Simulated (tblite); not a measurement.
# Geometry relaxation, with input and output: C6H12O2S2

System: C6H12O2S2, SMILES CS[C@@H](C)[S@](=O)CC(C)=O.
Method: GFN2-xTB geometry optimisation, gas phase (tblite 0.8.0).

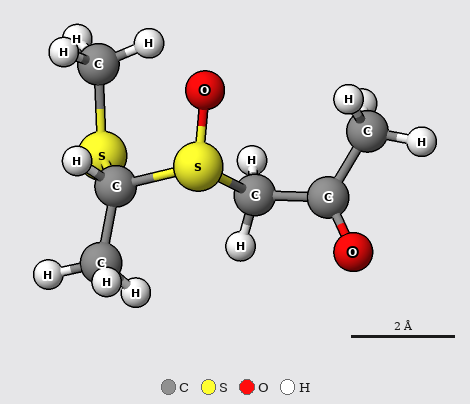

Figure 1. The starting structure (ball-and-stick view, seen at a tilt).

### Results in brief

| quantity | value |
| --- | --- |
| outcome | converged |
| total energy | −913.1534 eV |
| hardware | 1 CPU thread, shared host |
| wall time | 1.7 s |
| peak memory | 0.21 GiB |

### Input
```
{"job": {"xc": "GFN2-xTB", "basis": "xTB", "kind": "relax"}, "charge": 0, "multiplicity": 1}
C     -2.553200     1.506300     0.242100
S     -2.127500     0.277700    -1.016900
C     -1.403300    -1.022400     0.074700
C     -1.313700    -2.321500    -0.714700
S      0.187600    -0.633900     0.876500
O     -0.011200     0.524800     1.801900
C      1.108300    -0.039300    -0.572800
C      2.575900     0.086000    -0.220300
C      3.015800     1.308500     0.526400
O      3.365900    -0.810000    -0.515100
H     -1.675700     2.034900     0.592500
H     -3.233800     2.242500    -0.210200
H     -3.088800     1.048600     1.094800
H     -2.111600    -1.186200     0.892200
H     -0.656600    -2.245000    -1.574800
H     -0.922700    -3.129400    -0.057500
H     -2.297700    -2.650200    -1.055800
H      0.733700     0.925100    -0.898700
H      1.014200    -0.748100    -1.389500
H      2.679200     1.260500     1.568800
H      4.099200     1.383200     0.512300
H      2.605700     2.207400     0.043400
```

The first line tells a small driver script what to run in tblite; the rest is the geometry in Å.

Launch command:
```bash
OMP_NUM_THREADS=1 python <driver script> task.json out
```

### Output
```
step      E/eV     max force
  0    -912.83215    1.963
  1    -912.94089    2.154
  2    -912.99244    0.799
  3    -913.00910    0.423
  4    -913.01815    0.276
  5    -913.02720    0.218
  6    -913.03294    0.177
  7    -913.03636    0.126
  8    -913.03881    0.100
  9    -913.04192    0.176
 10    -913.04553    0.226
 11    -913.04874    0.180
 12    -913.05102    0.082
 13    -913.05292    0.103
 14    -913.05493    0.126
 15    -913.05712    0.136
 16    -913.05952    0.104
 17    -913.06210    0.111
 18    -913.06482    0.129
 19    -913.06742    0.116
 20    -913.06953    0.116
 21    -913.07107    0.092
 22    -913.07231    0.064
 23    -913.07340    0.082
 24    -913.07450    0.091
 25    -913.07578    0.110
 26    -913.07734    0.100
 27    -913.07906    0.099
 28    -913.08079    0.109
 29    -913.08253    0.101
 30    -913.08450    0.107
 31    -913.08683    0.122
 32    -913.08947    0.144
 33    -913.09236    0.155
 34    -913.09541    0.154
 35    -913.09839    0.142
 36    -913.10096    0.122
 37    -913.10303    0.115
 38    -913.10485    0.101
 39    -913.10569    0.190
 40    -913.10776    0.154
 41    -913.10918    0.088
 42    -913.11091    0.078
 43    -913.11194    0.092
 44    -913.11354    0.095
 45    -913.11488    0.085
 46    -913.11609    0.057
 47    -913.11704    0.069
 48    -913.11773    0.068
 49    -913.11829    0.060
 50    -913.11888    0.052
 51    -913.11953    0.062
 52    -913.12019    0.061
 53    -913.12066    0.049
 54    -913.12113    0.044
 55    -913.12155    0.042
 56    -913.12188    0.041
 57    -913.12209    0.028
 58    -913.12209    0.028
 59    -913.12216    0.022
 60    -913.12238    0.035
 61    -913.12245    0.046
 62    -913.12259    0.041
 63    -913.12284    0.029
 64    -913.12298    0.028
 65    -913.12319    0.032
 66    -913.12339    0.042
 67    -913.12361    0.032
 68    -913.12383    0.037
 69    -913.12406    0.044
 70    -913.12429    0.038
 71    -913.12451    0.041
 72    -913.12473    0.044
 73    -913.12497    0.039
 74    -913.12527    0.042
 75    -913.12558    0.046
 76    -913.12590    0.043
 77    -913.12625    0.048
 78    -913.12668    0.066
 79    -913.12717    0.066
 80    -913.12763    0.046
 81    -913.12802    0.039
 82    -913.12838    0.042
 83    -913.12878    0.047
 84    -913.12920    0.055
 85    -913.12956    0.053
 86    -913.12984    0.041
 87    -913.13010    0.043
 88    -913.13043    0.054
 89    -913.13092    0.087
 90    -913.13154    0.094
 91    -913.13220    0.063
 92    -913.13276    0.058
 93    -913.13323    0.053
 94    -913.13352    0.097
 95    -913.13403    0.083
 96    -913.13445    0.043
 97    -913.13508    0.046
 98    -913.13534    0.057
 99    -913.13592    0.051
100    -913.13634    0.042
101    -913.13675    0.036
102    -913.13705    0.043
103    -913.13739    0.045
104    -913.13776    0.047
105    -913.13816    0.049
106    -913.13856    0.049
107    -913.13901    0.058
108    -913.13958    0.081
109    -913.14028    0.093
110    -913.14136    0.080
111    -913.14271    0.060
112    -913.14332    0.071
113    -913.14419    0.066
114    -913.14491    0.068
115    -913.14553    0.075
116    -913.14619    0.087
117    -913.14670    0.071
118    -913.14745    0.041
119    -913.14781    0.049
120    -913.14830    0.046
121    -913.14859    0.039
122    -913.14888    0.034
123    -913.14913    0.031
124    -913.14935    0.034
125    -913.14955    0.040
126    -913.14979    0.047
127    -913.15008    0.053
128    -913.15044    0.054
129    -913.15083    0.046
130    -913.15111    0.035
131    -913.15130    0.026
132    -913.15144    0.028
133    -913.15156    0.034
134    -913.15170    0.029
135    -913.15184    0.021
136    -913.15193    0.020
137    -913.15201    0.021
138    -913.15209    0.024
139    -913.15217    0.024
140    -913.15227    0.017
141    -913.15235    0.020
142    -913.15242    0.022
143    -913.15250    0.023
144    -913.15260    0.019
145    -913.15268    0.017
146    -913.15273    0.014
147    -913.15276    0.013
148    -913.15278    0.011
149    -913.15281    0.012
150    -913.15284    0.013
151    -913.15287    0.014
152    -913.15291    0.015
153    -913.15298    0.016
154    -913.15306    0.017
155    -913.15313    0.016
156    -913.15317    0.011
157    -913.15319    0.012
158    -913.15322    0.010
159    -913.15324    0.008
160    -913.15325    0.007
161    -913.15327    0.008
162    -913.15328    0.009
163    -913.15329    0.009
164    -913.15331    0.011
165    -913.15333    0.010
166    -913.15335    0.009
167    -913.15336    0.008
168    -913.15338    0.008
169    -913.15339    0.008
170    -913.15340    0.007
171    -913.15341    0.006
172    -913.15341    0.005
173    -913.15342    0.005
174    -913.15342    0.004
```

### Trajectory as extended XYZ (Å, eV, eV/Å), 10 of the 12 frames kept, from step=0 to step=174
```
22
Properties=species:S:1:pos:R:3:forces:R:3 step=0 energy=-912.83215
C    -2.5532    1.5063    0.2421   -0.7580   0.3860   0.3450
S    -2.1275    0.2777   -1.0169    0.1750  -0.0310   0.4040
C    -1.4033   -1.0224    0.0747   -1.1050  -0.1860  -0.8080
C    -1.3137   -2.3215   -0.7147    0.3630  -0.6480   0.6030
S     0.1876   -0.6339    0.8765    0.3910   0.4110   1.8790
O    -0.0112    0.5248    1.8019    0.1020  -0.9940  -1.2140
C     1.1083   -0.0393   -0.5728    0.6870   0.6960  -0.6670
C     2.5759    0.0860   -0.2203    1.1830  -1.4010  -0.1800
C     3.0158    1.3085    0.5264   -0.2350   0.3750  -0.2280
O     3.3659   -0.8100   -0.5151   -1.1440   1.1620   0.3430
H    -1.6757    2.0349    0.5925    0.1590  -0.1350   0.0690
H    -3.2338    2.2425   -0.2102    0.2460  -0.3380  -0.0470
H    -3.0888    1.0486    1.0948    0.3890   0.0420  -0.4990
H    -2.1116   -1.1862    0.8922    0.0660   0.2440   0.0880
H    -0.6566   -2.2450   -1.5748   -0.0290   0.0950  -0.0440
H    -0.9227   -3.1294   -0.0575   -0.1370   0.5160  -0.3440
H    -2.2977   -2.6502   -1.0558    0.1120   0.2360   0.0100
H     0.7337    0.9251   -0.8987   -0.2740   0.1600   0.1080
H     1.0142   -0.7481   -1.3895   -0.1300  -0.2370   0.1150
H     2.6792    1.2605    1.5688   -0.1140   0.0220  -0.3140
H     4.0992    1.3832    0.5123    0.0490  -0.1160   0.0540
H     2.6057    2.2074    0.0434    0.0040  -0.2570   0.3260
22
Properties=species:S:1:pos:R:3:forces:R:3 step=15 energy=-913.05712
C    -2.5444    1.5178    0.2558   -0.0310   0.0320   0.0140
S    -2.0337    0.3110   -0.9971    0.0560  -0.0720   0.0300
C    -1.4260   -1.0306    0.0662    0.0810   0.0500   0.0510
C    -1.3105   -2.3311   -0.6972    0.0130   0.0330   0.0460
S     0.2379   -0.6756    0.9058   -0.0200   0.0200  -0.1330
O     0.0128    0.5039    1.7404    0.0400  -0.0150   0.0620
C     1.1277   -0.0248   -0.6031    0.0310   0.0250  -0.0210
C     2.5890    0.0720   -0.2477   -0.0620   0.0260   0.0370
C     2.9929    1.3126    0.4959   -0.0160  -0.0110  -0.0040
O     3.3491   -0.8336   -0.4875    0.0310  -0.0230  -0.0400
H    -1.6751    2.0292    0.6575   -0.0150  -0.0240   0.0220
H    -3.1997    2.2184   -0.2529    0.0190   0.0310   0.0250
H    -3.0840    1.0105    1.0514    0.0020   0.0030  -0.0540
H    -2.1038   -1.1107    0.9193   -0.0290  -0.0290  -0.0500
H    -0.6629   -2.2030   -1.5622   -0.0270  -0.0670   0.0130
H    -0.8992   -3.1057   -0.0509    0.0080   0.0340  -0.0420
H    -2.2867   -2.6550   -1.0540    0.0170   0.0250   0.0160
H     0.6701    0.9339   -0.8366    0.0230  -0.0240  -0.0020
H     0.9832   -0.7480   -1.4021   -0.0190   0.0140   0.0370
H     2.5874    1.2291    1.5052   -0.0520   0.0670  -0.0160
H     4.0757    1.3861    0.5529   -0.0010  -0.0470   0.0210
H     2.5898    2.2132    0.0400   -0.0490  -0.0490  -0.0100
22
Properties=species:S:1:pos:R:3:forces:R:3 step=31 energy=-913.08683
C    -2.5327    1.5178    0.2642   -0.0330   0.0190   0.0170
S    -1.9610    0.3503   -0.9951    0.0410  -0.0400  -0.0870
C    -1.3820   -0.9974    0.0660    0.0050  -0.0380   0.0490
C    -1.3008   -2.3100   -0.6772    0.0140  -0.0910   0.0100
S     0.2983   -0.7189    0.8841   -0.0730  -0.0120  -0.0480
O     0.1373    0.4178    1.7911   -0.0080   0.0360   0.0060
C     1.1275   -0.0318   -0.6312   -0.0020  -0.0060   0.0090
C     2.5834    0.0618   -0.2686   -0.0470   0.0780  -0.0810
C     2.9278    1.3079    0.4919    0.0040  -0.0050  -0.0210
O     3.3580   -0.8258   -0.5246    0.0750  -0.0050   0.0260
H    -1.6842    1.9476    0.7873   -0.0100  -0.0010   0.0060
H    -3.0882    2.2816   -0.2719    0.0300   0.0340   0.0700
H    -3.1834    0.9963    0.9610   -0.0260   0.0360  -0.0160
H    -2.0646   -1.0600    0.9132   -0.0570  -0.0220   0.0480
H    -0.6865   -2.2262   -1.5690    0.0280   0.0430  -0.0260
H    -0.8687   -3.0662   -0.0267    0.0360  -0.0510   0.0240
H    -2.2848   -2.6481   -0.9893   -0.0880   0.0420   0.0020
H     0.6707    0.9325   -0.8418   -0.0040  -0.0470   0.0060
H     0.9447   -0.7507   -1.4255    0.0940   0.0370  -0.0100
H     2.3747    1.2892    1.4322   -0.0280   0.0370  -0.0220
H     3.9925    1.3640    0.6949    0.0290  -0.0360   0.0110
H     2.6117    2.1875   -0.0657    0.0200  -0.0070   0.0270
22
Properties=species:S:1:pos:R:3:forces:R:3 step=63 energy=-913.12284
C    -2.5135    1.5038    0.3046   -0.0050   0.0090   0.0180
S    -1.9489    0.3407   -0.9689    0.0040   0.0010  -0.0120
C    -1.3797   -1.0235    0.0838   -0.0040   0.0100   0.0050
C    -1.3516   -2.3357   -0.6660    0.0070   0.0050  -0.0070
S     0.3224   -0.7494    0.8563   -0.0070   0.0050  -0.0040
O     0.1678    0.4019    1.7497   -0.0020  -0.0010   0.0040
C     1.1620   -0.0728   -0.6612    0.0160   0.0040  -0.0170
C     2.6090    0.1105   -0.2895    0.0140  -0.0020  -0.0100
C     2.8889    1.3611    0.4882   -0.0040   0.0190   0.0110
O     3.4422   -0.7185   -0.5633   -0.0150   0.0120   0.0190
H    -1.6984    1.7172    0.9886    0.0040  -0.0090  -0.0020
H    -2.8195    2.4052   -0.2173    0.0120  -0.0080   0.0150
H    -3.3596    1.0734    0.8336    0.0000   0.0030  -0.0060
H    -2.0412   -1.0710    0.9502   -0.0160   0.0110   0.0060
H    -0.7769   -2.2441   -1.5840    0.0150  -0.0010  -0.0120
H    -0.9021   -3.1071   -0.0434   -0.0130  -0.0050  -0.0080
H    -2.3609   -2.6407   -0.9348    0.0050  -0.0090   0.0090
H     0.6618    0.8602   -0.9107   -0.0010  -0.0100   0.0090
H     1.0490   -0.8154   -1.4463    0.0020  -0.0130   0.0090
H     2.1558    1.4571    1.2885   -0.0120  -0.0150   0.0100
H     3.8939    1.3357    0.8999    0.0060   0.0040  -0.0110
H     2.7891    2.2310   -0.1587   -0.0070  -0.0120  -0.0260
22
Properties=species:S:1:pos:R:3:forces:R:3 step=79 energy=-913.12717
C    -2.4912    1.5026    0.3294   -0.0010   0.0170   0.0150
S    -1.9380    0.3695   -0.9785    0.0130  -0.0250   0.0600
C    -1.3860   -1.0108    0.0668   -0.0240  -0.0090  -0.0220
C    -1.3476   -2.3245   -0.6829   -0.0090   0.0090   0.0020
S     0.3081   -0.7528    0.8619   -0.0270  -0.0200   0.0120
O     0.1596    0.4055    1.7476    0.0180   0.0000  -0.0160
C     1.1701   -0.1054   -0.6544   -0.0200  -0.0010   0.0020
C     2.6080    0.0966   -0.2628    0.0220  -0.0220  -0.0320
C     2.8657    1.3805    0.4655   -0.0120   0.0050  -0.0040
O     3.4448   -0.7438   -0.4868    0.0170   0.0340   0.0380
H    -1.6799    1.6561    1.0340   -0.0110   0.0050  -0.0100
H    -2.7560    2.4372   -0.1545    0.0100  -0.0110  -0.0070
H    -3.3612    1.0811    0.8273    0.0120   0.0030  -0.0240
H    -2.0641   -1.0509    0.9222    0.0250  -0.0400  -0.0170
H    -0.7587   -2.2378   -1.5937   -0.0170   0.0160   0.0210
H    -0.9070   -3.0952   -0.0521   -0.0090   0.0160  -0.0100
H    -2.3521   -2.6355   -0.9637    0.0070   0.0190   0.0030
H     0.6653    0.8159   -0.9330   -0.0090   0.0160  -0.0130
H     1.0733   -0.8698   -1.4205    0.0110  -0.0050   0.0110
H     2.1529    1.4661    1.2858   -0.0030  -0.0070   0.0160
H     3.8832    1.4120    0.8452   -0.0090  -0.0040  -0.0110
H     2.7002    2.2228   -0.2037    0.0130   0.0050  -0.0120
22
Properties=species:S:1:pos:R:3:forces:R:3 step=94 energy=-913.13352
C    -2.4539    1.5223    0.3821    0.0040   0.0010   0.0000
S    -1.9070    0.3992   -0.9376   -0.0170   0.0250  -0.0090
C    -1.3908   -1.0195    0.0701   -0.0250   0.0040  -0.0340
C    -1.3583   -2.3044   -0.7276   -0.0090   0.0040  -0.0050
S     0.2996   -0.7858    0.8785    0.0830   0.0070  -0.0320
O     0.1783    0.3973    1.7347   -0.0220  -0.0310   0.0040
C     1.1953   -0.1894   -0.6454   -0.0030  -0.0160   0.0170
C     2.6097    0.0844   -0.2101    0.0270  -0.0350   0.0540
C     2.8099    1.4332    0.4120    0.0100   0.0060  -0.0170
O     3.4720   -0.7569   -0.2974   -0.0590   0.0730  -0.0240
H    -1.6746    1.5947    1.1346   -0.0150   0.0040  -0.0280
H    -2.6232    2.4888   -0.0827   -0.0060  -0.0310   0.0120
H    -3.3783    1.1433    0.8105    0.0080   0.0180   0.0040
H    -2.0820   -1.0872    0.9122    0.0300  -0.0050   0.0140
H    -0.7564   -2.1877   -1.6258   -0.0110   0.0000   0.0060
H    -0.9400   -3.1071   -0.1229    0.0110   0.0190   0.0050
H    -2.3623   -2.5898   -1.0353   -0.0050   0.0230   0.0060
H     0.6688    0.6955   -0.9987    0.0170  -0.0290   0.0160
H     1.1585   -1.0012   -1.3669    0.0030  -0.0040   0.0260
H     2.1393    1.5123    1.2698    0.0010  -0.0110  -0.0120
H     3.8420    1.5533    0.7321   -0.0430   0.0140   0.0030
H     2.5429    2.2239   -0.2870    0.0230  -0.0330  -0.0050
22
Properties=species:S:1:pos:R:3:forces:R:3 step=110 energy=-913.14136
C    -2.4226    1.5485    0.4331    0.0300  -0.0330  -0.0380
S    -1.8753    0.4440   -0.9007    0.0450   0.0230  -0.0620
C    -1.3826   -1.0128    0.0606    0.0190  -0.0280   0.0340
C    -1.3865   -2.2685   -0.7812    0.0010  -0.0140  -0.0140
S     0.3089   -0.8539    0.8982    0.0060  -0.0170  -0.0280
O     0.2100    0.3219    1.7665    0.0060   0.0040  -0.0500
C     1.2509   -0.3025   -0.6128   -0.0390  -0.0170   0.0160
C     2.6312    0.0799   -0.1503   -0.0270   0.0440  -0.0270
C     2.7316    1.4869    0.3559    0.0090  -0.0170   0.0030
O     3.5408   -0.7127   -0.1471   -0.0130   0.0180   0.0010
H    -1.6637    1.5603    1.2062    0.0010   0.0120   0.0520
H    -2.5270    2.5336   -0.0080   -0.0140   0.0200  -0.0070
H    -3.3800    1.2054    0.8139    0.0040  -0.0130   0.0370
H    -2.0695   -1.1006    0.9026   -0.0310   0.0240   0.0360
H    -0.7984   -2.1354   -1.6847    0.0200   0.0310  -0.0250
H    -0.9756   -3.1003   -0.2129    0.0040   0.0000   0.0230
H    -2.4013   -2.5186   -1.0818   -0.0260  -0.0070   0.0030
H     0.6972    0.5245   -1.0530   -0.0010   0.0050   0.0070
H     1.2835   -1.1655   -1.2723    0.0120  -0.0170   0.0210
H     2.0580    1.5807    1.2102   -0.0140   0.0040  -0.0230
H     3.7495    1.7087    0.6626    0.0020   0.0120   0.0190
H     2.4104    2.1956   -0.4057    0.0070  -0.0350   0.0240
22
Properties=species:S:1:pos:R:3:forces:R:3 step=142 energy=-913.15242
C    -2.3471    1.5703    0.4948    0.0030   0.0000  -0.0030
S    -1.7626    0.5237   -0.8678    0.0000   0.0080   0.0070
C    -1.3655   -0.9896    0.0524    0.0010  -0.0060  -0.0010
C    -1.4102   -2.2155   -0.8311   -0.0020  -0.0050  -0.0030
S     0.3155   -0.9097    0.9179    0.0010   0.0060  -0.0150
O     0.2527    0.2904    1.7552   -0.0130  -0.0070   0.0060
C     1.3086   -0.4465   -0.5875    0.0000  -0.0070  -0.0010
C     2.6364    0.0807   -0.1104    0.0010   0.0060  -0.0100
C     2.5980    1.5181    0.3050    0.0070   0.0010   0.0010
O     3.6095   -0.6279   -0.0313   -0.0100  -0.0020  -0.0020
H    -1.5989    1.5805    1.2801    0.0060   0.0100  -0.0080
H    -2.4792    2.5654    0.0830   -0.0070   0.0020   0.0080
H    -3.2957    1.1860    0.8605    0.0010   0.0030  -0.0020
H    -2.0715   -1.0622    0.8812   -0.0040  -0.0090  -0.0060
H    -0.8351   -2.0587   -1.7404    0.0180   0.0060   0.0120
H    -1.0067   -3.0730   -0.2960    0.0060  -0.0030   0.0000
H    -2.4350   -2.4372   -1.1215   -0.0080   0.0050   0.0040
H     0.7335    0.2958   -1.1399    0.0000  -0.0090   0.0120
H     1.4330   -1.3702   -1.1468    0.0020  -0.0060  -0.0030
H     1.8533    1.6116    1.0982    0.0000   0.0120  -0.0070
H     3.5692    1.8395    0.6696    0.0070  -0.0010   0.0020
H     2.2873    2.1477   -0.5260   -0.0090  -0.0040   0.0090
22
Properties=species:S:1:pos:R:3:forces:R:3 step=158 energy=-913.15322
C    -2.3388    1.5789    0.5001    0.0030  -0.0040   0.0000
S    -1.7630    0.5281   -0.8631   -0.0010  -0.0010   0.0000
C    -1.3681   -0.9896    0.0525    0.0030  -0.0080   0.0030
C    -1.4016   -2.2119   -0.8368   -0.0010   0.0020  -0.0020
S     0.3097   -0.9139    0.9237   -0.0100  -0.0020  -0.0010
O     0.2484    0.2856    1.7618   -0.0020   0.0010  -0.0040
C     1.3048   -0.4581   -0.5827    0.0020   0.0020   0.0020
C     2.6303    0.0801   -0.1119   -0.0030  -0.0030  -0.0020
C     2.5878    1.5179    0.3018   -0.0010  -0.0050  -0.0040
O     3.6076   -0.6232   -0.0374    0.0070  -0.0020   0.0030
H    -1.5753    1.6102    1.2701    0.0000   0.0030   0.0000
H    -2.4969    2.5676    0.0817    0.0020  -0.0050   0.0000
H    -3.2735    1.1830    0.8885    0.0050  -0.0020  -0.0020
H    -2.0800   -1.0693    0.8755    0.0000  -0.0020   0.0000
H    -0.8060   -2.0529   -1.7324    0.0000   0.0000   0.0010
H    -1.0115   -3.0735   -0.2976   -0.0040   0.0080  -0.0020
H    -2.4215   -2.4279   -1.1485    0.0000   0.0040   0.0030
H     0.7254    0.2752   -1.1421    0.0030   0.0020   0.0040
H     1.4358   -1.3868   -1.1329    0.0000   0.0070   0.0020
H     1.8412    1.6142    1.0925   -0.0010   0.0000   0.0040
H     3.5581    1.8408    0.6672    0.0040   0.0030  -0.0020
H     2.2769    2.1448   -0.5309   -0.0040   0.0030  -0.0030
22
Properties=species:S:1:pos:R:3:forces:R:3 step=174 energy=-913.15342
C    -2.3276    1.5804    0.5066    0.0000  -0.0010  -0.0010
S    -1.7557    0.5318   -0.8595   -0.0020   0.0010  -0.0020
C    -1.3686   -0.9906    0.0514    0.0020  -0.0010   0.0000
C    -1.4025   -2.2072   -0.8452    0.0010  -0.0010   0.0010
S     0.3056   -0.9193    0.9296    0.0010   0.0000  -0.0030
O     0.2449    0.2824    1.7644    0.0010  -0.0020   0.0000
C     1.3080   -0.4693   -0.5740   -0.0020   0.0000  -0.0010
C     2.6293    0.0795   -0.1039   -0.0020  -0.0010   0.0030
C     2.5766    1.5219    0.2926    0.0000  -0.0010   0.0000
O     3.6099   -0.6177   -0.0175    0.0000   0.0020   0.0010
H    -1.5613    1.6133    1.2735    0.0000   0.0020   0.0010
H    -2.4898    2.5687    0.0890    0.0000   0.0000  -0.0010
H    -3.2597    1.1820    0.8982    0.0000  -0.0010   0.0010
H    -2.0845   -1.0730    0.8708    0.0010   0.0000   0.0000
H    -0.7989   -2.0469   -1.7352   -0.0020   0.0000  -0.0010
H    -1.0222   -3.0743   -0.3084   -0.0010   0.0000   0.0020
H    -2.4216   -2.4141   -1.1655    0.0010   0.0010   0.0000
H     0.7282    0.2582   -1.1405   -0.0010   0.0000  -0.0010
H     1.4453   -1.4007   -1.1176    0.0010   0.0000  -0.0010
H     1.8364    1.6190    1.0894    0.0010   0.0010  -0.0010
H     3.5468    1.8593    0.6454    0.0010   0.0010   0.0000
H     2.2510    2.1360   -0.5442   -0.0020   0.0000   0.0020
```

Hardware: one thread of Arm Neoverse V1. The machine was shared with other jobs.
